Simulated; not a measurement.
# Work function of Zr(0001) under B

PBE in the unnamed code; the work function is that of the covered face.

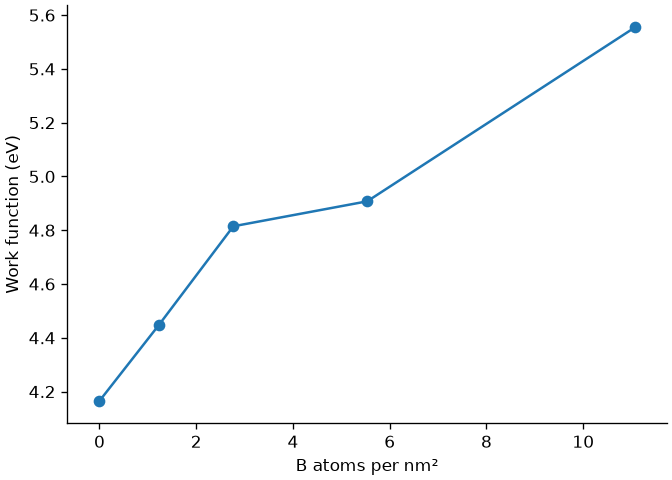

The clean face has 4.17 eV. With B the work function rises to 5.55 eV at 11.1 per nm², the densest layer that was run. B was placed in fcc hollows in every run. Whether layers this dense form on the real surface, or with other sites, isn't tested.

Values given without a source come from calculations.

Measured cost of this study's runs, whether or not they are used above (unnamed code, PBE, cutoff 420 eV), all on 4 threads of Arm Neoverse V1, shared host:

| run | formula | atoms | k-mesh | wall time |
| --- | --- | --- | --- | --- |
| relaxation of atoms | Zr | 4 | 12×12×1 | 13 s |
| relaxation of atoms | Zr36B | 37 | 4×4×1 | 14 min |
| relaxation of atoms and DOS | Zr16B | 17 | 6×6×1 | 2.6 min |
| relaxation of atoms and DOS | Zr8B | 18 | 6×6×1 | 6.8 min |
| relaxation of atoms | Zr4B | 5 | 12×12×1 | 15 s |
